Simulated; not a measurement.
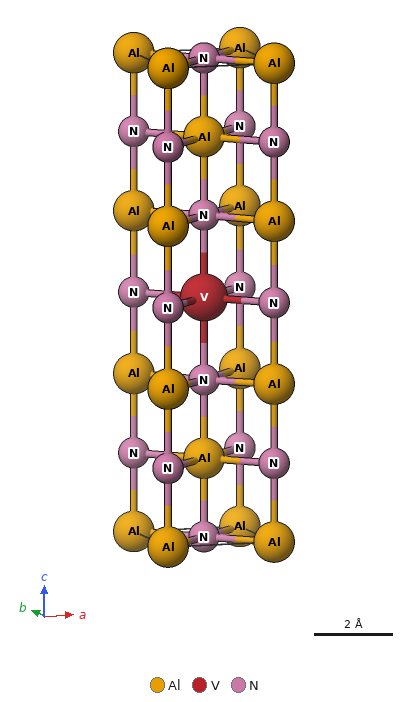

The input geometry (ball-and-stick view of the cell of the calculation, seen slightly off an axis). Near neighbours in the crystal (not all of them lie inside the picture): Al has 6 N at 2.03 to 2.12 Å; V has 6 N at 2.03 to 2.14 Å; N has 6 Al at 2.03 to 2.06 Å; N has 5 Al at 2.03 to 2.04 Å and 1 V at 2.14 Å; N has 2 Al at 2.12 Å and 4 V at 2.03 Å.

## Band-structure calculation of Al₅VN₆

- system: Al₅VN₆ (P4/mmm, 12 atoms in the cell)
- method: DFT PBE, scalar-relativistic, plane waves, PAW, no spin polarisation

The structure was made by a generator, so it may or may not be a known phase.

### Input file
```yaml
crystal:
  lattice:
    - [2.8661444749, 0.0, 0.0]
    - [0.0, 2.8661444749, 0.0]
    - [0.0, 0.0, 12.4388539143]
  atoms:
    - { symbol: Al, position: [0.0, 0.0, 0.6700852406] }
    - { symbol: Al, position: [0.5, 0.5, 0.8358971493] }
    - { symbol: Al, position: [0.0, 0.0, 0.0] }
    - { symbol: Al, position: [0.5, 0.5, 0.1641028507] }
    - { symbol: Al, position: [0.0, 0.0, 0.3299147594] }
    - { symbol: V, position: [0.5, 0.5, 0.5] }
    - { symbol: "N", position: [0.0, 0.0, 0.8356383212] }
    - { symbol: "N", position: [0.5, 0.5, 0.0] }
    - { symbol: "N", position: [0.0, 0.0, 0.1643616788] }
    - { symbol: "N", position: [0.5, 0.5, 0.3278623654] }
    - { symbol: "N", position: [0.0, 0.0, 0.5] }
    - { symbol: "N", position: [0.5, 0.5, 0.6721376346] }
basis:
  ecutwfc: 420
kpoints:
  mp_grid: { grid: [14, 14, 4] }
  band_path:
    path:
      - [[0.0, 0.0, 0.0], [0.0, 0.5, 0.0], [0.5, 0.5, 0.0], [0.0, 0.0, 0.0], [0.0, 0.0, 0.5], [0.0, 0.5, 0.5], [0.5, 0.5, 0.5], [0.0, 0.0, 0.5]]
      - [[0.0, 0.5, 0.0], [0.0, 0.5, 0.5]]
      - [[0.5, 0.5, 0.0], [0.5, 0.5, 0.5]]
    npoints: 10
hamiltonian:
  xc: pbe
scf:
  occupations: { method: gaussian, width: 0.1 }
  n_extra_bands: 30
output:
  forces: true
  stress: true
  eigenvalues: true
  populations: true
  dos: { projected: true, de: 0.02, nscf_kmesh: { grid: [17, 17, 5] } }
  bader: false
checkpoint:
  read: start.run
  write: ck
  compress: false
  write_wavefunctions: false
  write_every: 100000
```

Run on 1 thread of Intel Xeon (Sapphire Rapids), 32 GiB of memory available, shared host.

Launch command:
```bash
dft run input.yaml --threads 1 --pin off --max-ram 2560MiB --backend cpu --events-out ev --progress --plain --runs-dir out
```

### What the program printed
```
Warning: checkpoint.read: spin treatment differs: saved collinear, current unpolarized; the saved charge density seeds this run and the saved magnetisation is not carried: this deck is unpolarised; the saved density holds an absolute magnetisation of 6.4e-7 μB; saved orbitals and DFT+U occupations are not carried; the saved PAW projector densities are carried summed over spin
scf.n_extra_bands = 30 over 29 filled bands (N_el = 58.0): the run solves 59 bands
Engine: dft, x86_64-unknown-linux-gnu
Pseudopotentials: kind: paw
Pseudopotential: Al, paw, valence charge 3, recommended cutoff 420 eV (normal), Al.paw
Pseudopotential: V, paw, valence charge 13, recommended cutoff 420 eV (normal), V.paw
Pseudopotential: N, paw, valence charge 5, recommended cutoff 420 eV (normal), N.paw
Functional definition: PBE
  parameter kappa = 0.804
  parameter beta = 0.06672455060314922
  exchange = pbe_x(kappa = kappa, mu = beta*pi^2/3)
  correlation = pbe_c(beta = beta)
Crystal: 12 atoms, lattice volume = 102.182 Å³
Basis set: ecut = 420 eV, 1989 PW (Γ), exchange–correlation on 40×40×180 points (8 copies of the dense FFT grid, shifted against one another)
Bands: 59, of which v1, the nominal top of the filled ones, is band 29 counted from 1 (28 counted from 0)
Symmetry: 16 space group operations
Space group: P4/mmm (ITA 123), of the structure as read, at distance tolerance 4.7e-5 Å
k-points: 108 of 784
Non-local potential: Al, projectors of the file, l = 0: 2, l = 1: 2, l = 2: 1
Non-local potential: V, projectors of the file, l = 0: 3, l = 1: 2, l = 2: 3, l = 3: 1
Non-local potential: N, projectors of the file, l = 0: 2, l = 1: 2, l = 2: 1
PAW form: soft (Blöchl's): semilocal exchange-correlation on the pseudo side does not see the compensation charge
PAW one-centre angular grid: Al, 110 points (default); XC on 64 Gauss nodes
PAW one-centre angular grid: V, 590 points (default); XC on 64 Gauss nodes
PAW one-centre angular grid: N, 110 points (default); XC on 64 Gauss nodes
Initial density: read from a saved state, or passed on in memory by an earlier SCF of this step, an earlier step, the calling program or the single point that the run made first
Initial wavefunctions: pseudopotential atomic-orbital guess
Functional: x = pbe(κ = 0.804, μ = 0.2195149727645171), c = pbe(β = 0.06672455060314922)
iter 1 solved again at ethr=1.73e-7 eV; its pass at ethr=3.10e-3 eV (dr2=1.00e-4 eV) is discarded
SCF iter   1: F=—  HF=-7917.353315 eV  |F-HF|=—  |Δ(HF+E_count)|=         —  Δρ=1.21e-5  dr2=1.92e-7  ethr=1.73e-7  ⟨swp⟩=7.2  Hψ=48499  notcnv=0  defer=9
preconditioner: auto → Kerker (q_TF=auto, 2.483 Å⁻¹)  [metal: Δε(μ)=0.016 eV  Ē_g=16.315 eV  σ=0.100 eV  W_gap=0.09  n_scr=28 (ndim 8)  ℏωp=26.0 eV  f_vac=0.000  D(μ)=1.52/eV (n_scr^D=6)]
SCF iter   2: F=—  HF=-7917.353914 eV  |F-HF|=—  |Δ(HF+E_count)|=   5.99e-4  Δρ=5.04e-6  dr2=1.50e-8  ethr=1.72e-10  ⟨swp⟩=8.9  Hψ=36891  notcnv=0
iter 3 did not close the SCF: its close was put off for the readings that it lacked (scf_convergence_deferred on its scf_iter line)
SCF iter   3: F=-7917.353914 eV  HF=-7917.353914 eV  |F-HF|=8.39e-10  |Δ(HF+E_count)|=   1.92e-9  Δρ=3.45e-6  dr2=7.71e-9  ethr=2.59e-11  ⟨swp⟩=1.0  Hψ=5491  notcnv=0
iter 4 did not close the SCF: its close was put off for the readings that it lacked (scf_convergence_deferred on its scf_iter line)
SCF iter   4: F=-7917.353914 eV  HF=-7917.353914 eV  |F-HF|=5.76e-10  |Δ(HF+E_count)|=   1.52e-9  Δρ=1.19e-6  dr2=1.49e-9  ethr=1.33e-11  ⟨swp⟩=1.4  Hψ=6305  notcnv=0
iter 5 did not close the SCF: its close was put off for the readings that it lacked (scf_convergence_deferred on its scf_iter line)
SCF iter   5: F=-7917.353914 eV  HF=-7917.353914 eV  |F-HF|=4.16e-10  |Δ(HF+E_count)|=  4.82e-11  Δρ=7.77e-7  dr2=7.78e-10  ethr=2.57e-12  ⟨swp⟩=1.0  Hψ=5491  notcnv=0
SCF iter   6: F=-7917.353914 eV  HF=-7917.353914 eV  |F-HF|=3.31e-10  |Δ(HF+E_count)|=  1.36e-11  Δρ=6.75e-7  dr2=6.03e-10  ethr=1.34e-12  ⟨swp⟩=1.0  Hψ=12295  notcnv=0
SCF 1 converged in 6 iterations: F = -7917.353914 eV  dr2 = 6.03e-10
  greatest PAW one-centre occupation: 1.000 electrons in one spin orbital (limit 2), on the V atom at site 5 (counted from 0), in its partial waves of l = 0
NSCF: frozen V_eff on 93 k-points
NSCF: frozen V_eff on 135 k-points
SCF converged after 6 iterations
Free energy (F): -7917.353914 eV
Harris-Foulkes:  -7917.353914 eV  (|F-HF|=3.31e-10)
Internal energy: -7917.346336 eV  (E = F + TS)
E sigma→0 (E₀):  -7917.350125 eV
Entropy (-TS):   -0.007578 eV (-0.631 meV/atom)
Fermi energy:    13.807422 eV
--- Per-component energies (eV) ---
  E_band       = 36.486911
  E_kinetic    = 1278.907089
  E_local      = -3513.215308  (includes V_loc(G=0)·N_el)
  E_nonlocal   = 268.894929
  E_hartree    = 1561.214595
  E_xc         = -705.947412
  E_vxc        = -790.791059  (∫ρ·V_xc dr)
  E_paw        = -4212.737574  (= ΣΔE_a)
  E_vpaw       = -329.737533  (= ΣTr[D̂ρ^β])
  E_aug_tail   = 0.000851  (compensation charges beyond the density's cutoff)
  E_ewald      = -2594.463506
  E_smearing   = -0.007578  (= −TS)
  E_closure    = 0.000000  (closes the sum)
  Σ components = -7917.353914   (vs F -7917.353914, Δ=0.00e0)
--- Forces (eV/Å), atoms counted from 1 ---
  atom   1  Al    -0.00000000     0.00000000     0.00057802
  atom   2  Al    -0.00000000     0.00000000    -0.00020672
  atom   3  Al     0.00000000     0.00000000     0.00000000
  atom   4  Al     0.00000000     0.00000000     0.00020672
  atom   5  Al     0.00000000     0.00000000    -0.00057802
  atom   6  V      0.00000000    -0.00000000     0.00000000
  atom   7  N     -0.00000000     0.00000000     0.00022038
  atom   8  N      0.00000000    -0.00000000     0.00000000
  atom   9  N      0.00000000     0.00000000    -0.00022038
  atom  10  N      0.00000000     0.00000000    -0.00186794
  atom  11  N      0.00000000     0.00000000     0.00000000
  atom  12  N     -0.00000000     0.00000000     0.00186794
  max |Σ_I F_I| component: 3.24e-28 eV/Å
--- Stress (GPa, compression-positive) ---
       -0.015533       0.000000      -0.000000
        0.000000      -0.015533       0.000000
       -0.000000       0.000000       0.012974
  P = ⅓ Tr σ = -0.0060 GPa (-0.060 kbar)
--- Band table (eV; the first three rows and the last of 108) ---
  k-point 0: bands = ["-51.4691", "-25.2955", "-25.2460", "-25.2460", "-5.3836", "-4.7505", "-4.3759", "-2.9091", "-2.7752", "-1.6276", "4.8997", "6.2294", "6.6365", "9.2613", "9.2613", "9.4342", "9.5431", "9.5431", "9.5642", "10.0394", "10.0394", "10.8116", "10.8116", "10.9057", "11.1657", "11.1657", "11.7865", "11.7865", "11.8542", "13.9261", "14.1458", "14.1458", "15.4906", "16.6469", "17.4306", "17.5209", "18.0721", "18.1819", "18.8148", "19.0770", "19.5376", "20.8621", "21.7457", "22.8825", "23.5222", "23.7518", "24.5026", "24.5026", "25.1270", "25.3122", "25.6323", "25.6323", "25.8842", "26.9089", "26.9089", "28.0471", "28.0471", "28.1067", "28.1067"]
  k-point 1: bands = ["-51.4691", "-25.2955", "-25.2460", "-25.2460", "-5.3573", "-4.8859", "-4.1613", "-3.2923", "-2.4269", "-1.6997", "4.9693", "5.8706", "7.1209", "8.6721", "9.2559", "9.2559", "9.5513", "9.5513", "10.0535", "10.0535", "10.3198", "10.7142", "10.7142", "10.9057", "11.3098", "11.3098", "11.6324", "11.7192", "11.7192", "13.9261", "14.1497", "14.1497", "15.5392", "16.7590", "17.2634", "17.5009", "18.0756", "18.2469", "18.7079", "19.2401", "19.4164", "21.0018", "21.8475", "22.7977", "23.2203", "24.1361", "24.3921", "24.4775", "24.4775", "25.3134", "25.6829", "25.6829", "26.7481", "26.9251", "26.9251", "27.7537", "27.7537", "28.4251", "28.4251"]
  k-point 2: bands = ["-51.4691", "-25.2955", "-25.2460", "-25.2460", "-5.3225", "-4.9877", "-3.8722", "-3.6299", "-2.2001", "-1.8124", "5.0704", "5.6266", "7.7308", "7.9943", "9.2507", "9.2507", "9.5590", "9.5590", "10.0698", "10.0698", "10.6418", "10.6418", "10.9057", "11.0581", "11.0744", "11.5243", "11.5243", "11.5552", "11.5552", "13.9261", "14.1536", "14.1536", "15.5891", "16.8726", "17.1751", "17.4830", "17.9124", "18.3178", "18.7734", "19.2989", "19.3186", "21.1384", "21.9262", "22.7045", "23.3560", "23.5489", "24.4540", "24.4540", "24.6748", "25.0942", "25.7329", "25.7329", "26.9459", "26.9459", "27.6056", "27.6056", "27.7756", "28.4280", "28.6691"]
  k-point 107: bands = ["-51.4085", "-25.4955", "-25.4955", "-25.2339", "-2.2740", "-1.3357", "-1.3163", "-1.2931", "-1.2164", "-1.1435", "4.7859", "4.7859", "5.2559", "5.2559", "6.0827", "6.0827", "7.0368", "7.0368", "7.9841", "8.1888", "8.4109", "8.4109", "8.6619", "8.8623", "8.9368", "9.2055", "9.2055", "9.4503", "12.5524", "12.5524", "15.2119", "15.5004", "15.9546", "16.8490", "16.8602", "17.2239", "17.9812", "17.9812", "19.0405", "19.4228", "20.2858", "20.2858", "22.1493", "22.1493", "23.3014", "24.0212", "24.0212", "24.8616", "24.9943", "25.2461", "25.2461", "25.5771", "25.5771", "26.5759", "27.1912", "28.1987", "29.2342", "29.2342", "29.8703"]
--- Löwdin populations: 12 sites ---
  site symbol       q [e]
     0     Al      1.9636
     1     Al      1.9235
     2     Al      1.9195
     3     Al      1.9235
     4     Al      1.9636
     5      V     12.0331
     6      N      6.0045
     7      N      6.0052
     8      N      6.0045
     9      N      5.9757
    10      N      5.8081
    11      N      5.9757
  spilling = 0.008612 (of n_electrons = 58.000000)
```

### File populations.tsv
```
# site	symbol	l	j	q
# orbitals = lowdin
# n_electrons = 58.000000
# spilling = 0.008612
0	Al	0_3S	-	0.505583
0	Al	1_3P	-	1.458012
1	Al	0_3S	-	0.489737
1	Al	1_3P	-	1.433764
2	Al	0_3S	-	0.489040
2	Al	1_3P	-	1.430437
3	Al	0_3S	-	0.489737
3	Al	1_3P	-	1.433764
4	Al	0_3S	-	0.505583
4	Al	1_3P	-	1.458012
5	V	0_3S	-	1.972461
5	V	0_4S	-	0.332592
5	V	1_3P	-	5.985462
5	V	2_3D	-	3.742559
6	N	0_2S	-	1.412012
6	N	1_2P	-	4.592489
7	N	0_2S	-	1.409290
7	N	1_2P	-	4.595923
8	N	0_2S	-	1.412012
8	N	1_2P	-	4.592489
9	N	0_2S	-	1.426258
9	N	1_2P	-	4.549467
10	N	0_2S	-	1.495246
10	N	1_2P	-	4.312857
11	N	0_2S	-	1.426258
11	N	1_2P	-	4.549467
```

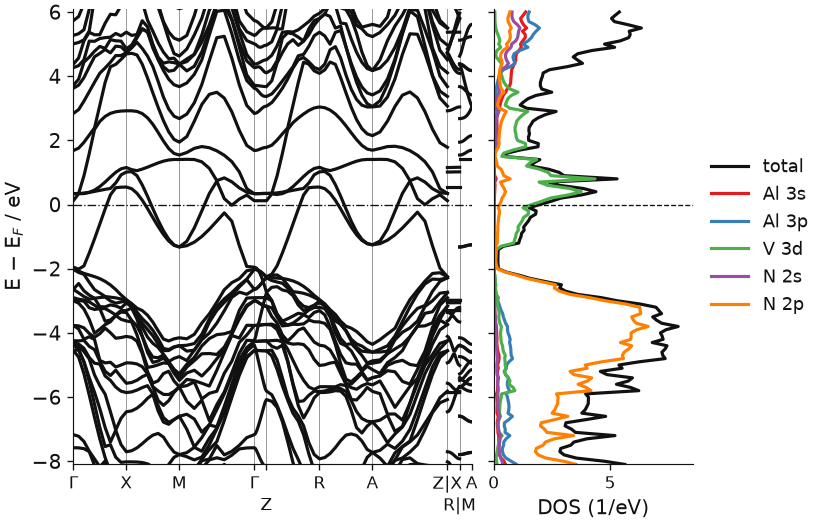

Band structure along Γ–X–M–Γ–Z–R–A–Z|X–R|M–A and density of states (projected on Löwdin-orthogonalised atomic shells), with energies from the Fermi level. Bands cross the Fermi level: a metal at this level of theory.

### Key numbers

```tsv
quantity	value
outcome	converged
space group (tolerance 0.01 Å)	P4/mmm (123)
electrons treated	58
free energy	−7917.3539 eV
Fermi energy	13.807 eV
gap on the k-point mesh	none (metallic)
pressure	−0.01 GPa
largest force (length of the vector)	0.002 eV/Å
wall time	57 s
peak memory	0.86 GiB
```

### Remarks

The run has no spin polarisation, so a magnetic state may lie lower.
